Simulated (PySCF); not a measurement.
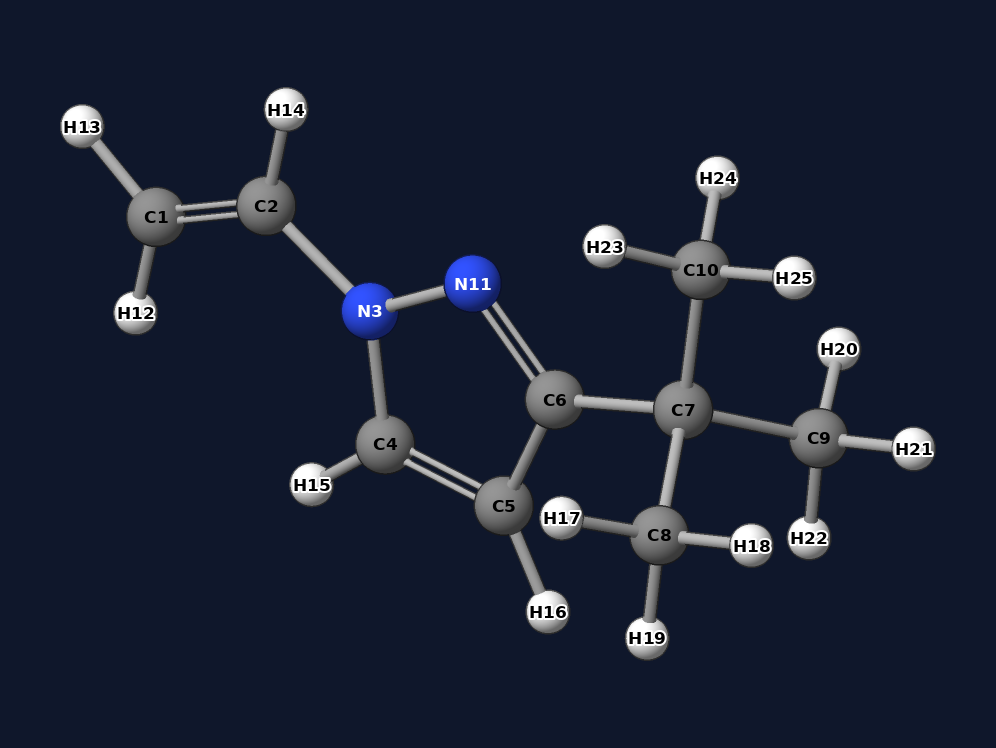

The questions are on isotropic NMR shieldings of the C atoms. Computed geometry: PBE0-D3(BJ)/def2-SVP optimisation. No frequency run is at hand to confirm it as a minimum. Level of theory: GIAO PBE0/pcSseg-1 NMR shielding, non-relativistic, IEF-PCM methanol (PySCF 2.14.0).

List the isotropic NMR shieldings of the C atoms.

```json
{"atom": "C1", "σ (ppm)": "84.3"}
{"atom": "C2", "σ (ppm)": "42.4"}
{"atom": "C4", "σ (ppm)": "53.3"}
{"atom": "C5", "σ (ppm)": "72.9"}
{"atom": "C6", "σ (ppm)": "17.1"}
{"atom": "C7", "σ (ppm)": "151.4"}
{"atom": "C8", "σ (ppm)": "151.8"}
{"atom": "C9", "σ (ppm)": "152.2"}
{"atom": "C10", "σ (ppm)": "156.2"}
```

Run time: the PBE0/pcSseg-1 NMR shielding run behind this (25 atoms in its input) took 2 min (wall time) on one thread (processor not recorded).
